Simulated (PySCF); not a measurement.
C7H13BOSi (SMILES C[SiH2]c1ccc(B(C)C)o1)

```xyz
23

C     3.3447    1.1910   -0.3784
Si    3.1340   -0.6495    0.0193
C     1.2975   -1.0380   -0.0089
C     0.5997   -2.2216   -0.0977
C    -0.7587   -1.8874   -0.0503
C    -0.8395   -0.5087    0.0660
B    -2.0438    0.4400    0.1603
C    -3.5129   -0.1384    0.1535
C    -1.8053    1.9971    0.2700
O     0.4299   -0.0198    0.0909
H     2.7534    1.8052    0.2950
H     3.0230    1.4149   -1.3920
H     4.3820    1.4984   -0.2845
H     3.6718   -0.9588    1.3522
H     3.8003   -1.4940   -0.9807
H     1.0322   -3.1982   -0.1859
H    -1.5879   -2.5651   -0.0946
H    -3.6004   -1.1193   -0.3055
H    -3.8573   -0.2420    1.1830
H    -4.2197    0.5277   -0.3367
H    -2.5758    2.5039    0.8475
H    -1.8357    2.4339   -0.7290
H    -0.8363    2.2556    0.6897
```

Geometry: GFN2-xTB.

The calculation used PySCF 2.14.0, PBE0/pcSseg-1, SCF density, gas phase, non-relativistic.

Q: What will maps of the electron density and electron localisation function show?

A: C–O (1.34 Å): the density is about 2.4 e/Å³ at the midpoint; the ELF peaks at about 0.90 between the atoms (a shared but strongly polarised pair).
C–C (1.38 Å): the density is about 2.1 e/Å³ at the midpoint; the ELF peaks at about 0.95 between the atoms: localised, covalent bonding.
C–B (1.54 Å): ρ is about 1.5 e/Å³ halfway; the ELF peaks at about 1 between the atoms, as expected for localised, covalent bonding.
C–Si (1.88 Å): ρ at the midpoint is about 0.95 e/Å³; the ELF peaks at about 1 between the atoms (a covalent bond).

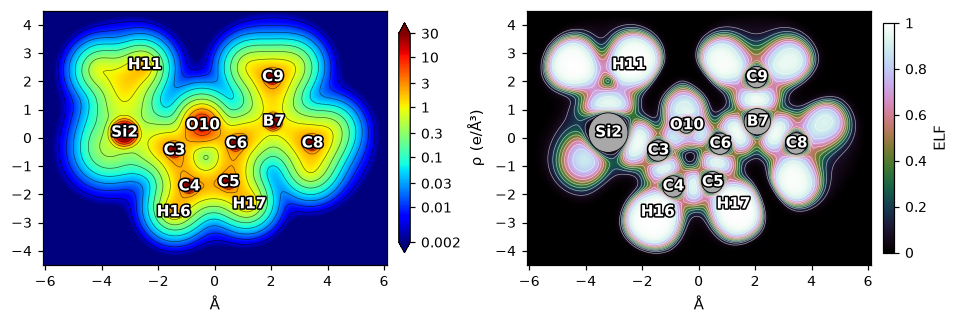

Computed electron density and electron localisation function on the plane of atoms C8, B7 and C9, in this order. Grey discs cover the atomic cores in the ELF map. 

Time and hardware: the PBE0/pcSseg-1 NMR shielding run behind this (23 atoms in its input) took 2 min of wall time on one thread of Arm Neoverse N1, with a peak memory of 1.1 GiB. The host was shared with other jobs, which can slow a run.
